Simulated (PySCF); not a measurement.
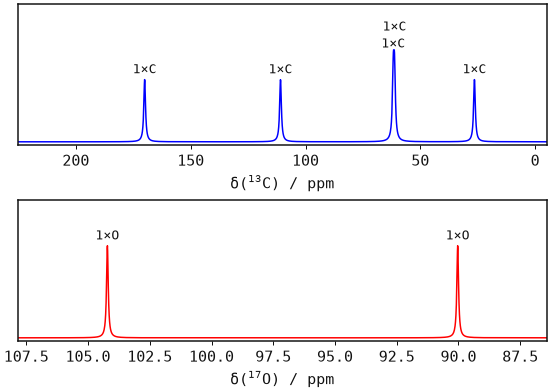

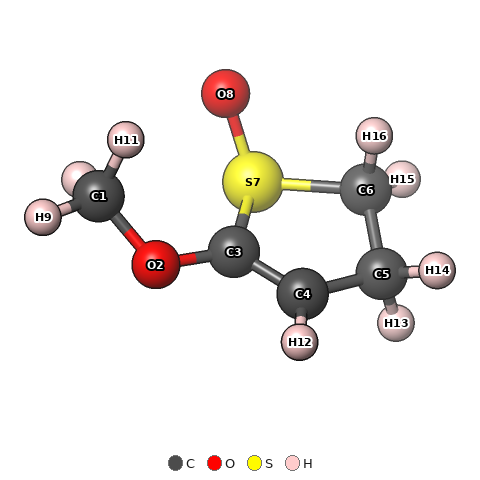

Spectrum and numbered structure of C₅H₈O₂S, SMILES COC1=CCC[S@@]1=O. GIAO shifts, PBE0/pcSseg-1 (IEF-PCM cyclohexane) in PySCF 2.14.0, at a PBE0-D3(BJ)/def2-SVP geometry (no frequency check), against TMS for ¹³C and H₂O for ¹⁷O computed at the same level (¹⁷O: a single water molecule, while the usual scale starts at liquid water and gives values some tens of ppm lower). fully decoupled, line heights follow the number of nuclei, widths are arbitrary (no quadrupolar broadening); values of one conformer, averaged over methyl-type rotors and exact or near symmetry; other conformers aren't averaged in.

**Which ¹³C nuclei are the least shielded, and which the most?**

Least shielded: C3 at 170.0 ppm. Most shielded: C5 at 26.4 ppm.

**Assign the ¹⁷O signals to the numbered atoms.**

| δ (ppm) | nuclei | atoms |
| --- | --- | --- |
| 104.2 | 1 | O2 |
| 90.0 | 1 | O8 |

The PBE0/pcSseg-1 NMR shielding run behind this (16 atoms in its input) took 43 s (wall time) on one thread of Arm Neoverse N1, with a peak memory of 0.94 GiB. The host was shared, so the time is rough.
